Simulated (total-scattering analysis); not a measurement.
# G(r) of liquid CaSiO₃

Liquid CaSiO₃ at 2200 K, in a periodic box of 70 atoms; ab initio molecular dynamics, DFT, PBE, plane waves, PAW, Langevin thermostat, no spin, fixed volume, run in the unnamed code. The density is 2.45 g/cm³. All curves are averages over 0.7 ps. Such a short run of a small cell gives bond lengths well, but not slow rearrangements or the number of rare bonds. It starts from the last frame of a classical run.

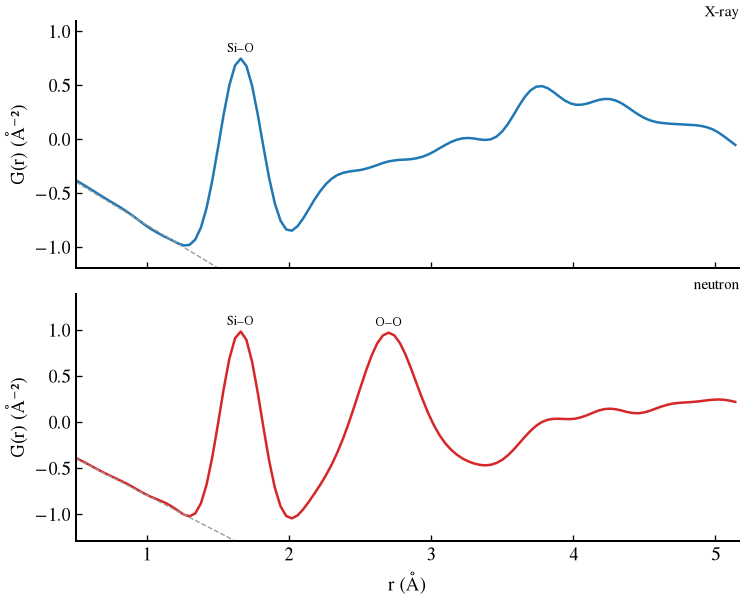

In the X-ray curve the peak at 1.66 Å comes mainly from Si–O pairs. In the neutron curve the peak at 1.66 Å comes mainly from Si–O pairs and that at 2.70 Å from O–O pairs. X-rays bring out Ca–Si (17 % of their weight at Q = 0, 6 % for neutrons), neutrons O–O (44 % against 17 %). At small r no two atoms meet, and G(r) follows −4πρ₀r (dashed) with ρ₀ = 0.0635 atoms per Å³. Measured curves are checked by that slope. The curves include the broadening of a measurement up to Q = 20 Å⁻¹ with a Lorch window.

Unless a measurement is named, the values are calculated.

The run (unnamed code, dynamics of 582 steps, PBE, CaSiO3, 70 atoms, k-mesh 1×1×1, cutoff 420 eV) took 76 min on 4 threads of Arm Neoverse V1, shared host.
